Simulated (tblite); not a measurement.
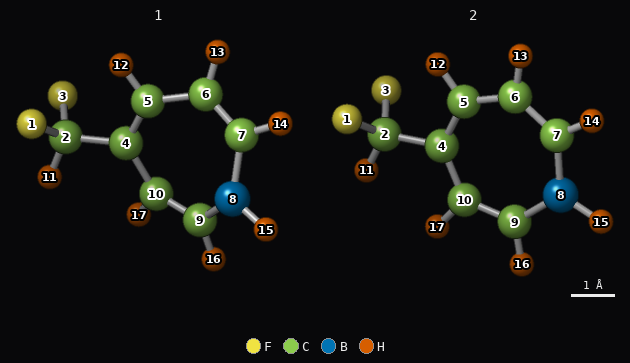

Two geometries of C7H7BF2, drawn at one scale. One is the start of a relaxation, the other its converged end. A ball-and-stick model, seen at a tilt.

The calculation used GFN2-xTB geometry optimisation, gas phase (tblite 0.8.0). 

Which geometry has the lower energy?

Answer. Structure 2 is the relaxed one. The energy falls by 39.1 kJ/mol in 57 geometry steps. H15 moves most after the best rigid fit: 0.75 Å. Largest moves by element: H 0.75 Å, B 0.47 Å, C 0.33 Å, F 0.26 Å. Some distances before and after: C4–C10 1.488 → 1.417 Å, C5–C6 1.475 → 1.412 Å, B8–C9 1.561 → 1.526 Å, C6–C7 1.335 → 1.363 Å. Bond angles that change, for instance: C6–C7–H14 118.8° → 113.9°, F1–C2–F3 110.2° → 105.4°, C10–C9–H16 118.2° → 113.6°. Groups turn about C4–C10 by about 25°, C5–C6 by about 25°, B8–C9 by about 20°.

The GFN2-xTB geometry optimisation behind this (17 atoms in its input) took 0.26 s on one thread of AMD EPYC 9R45, with a peak memory of 0.18 GiB. The host was shared with other jobs.
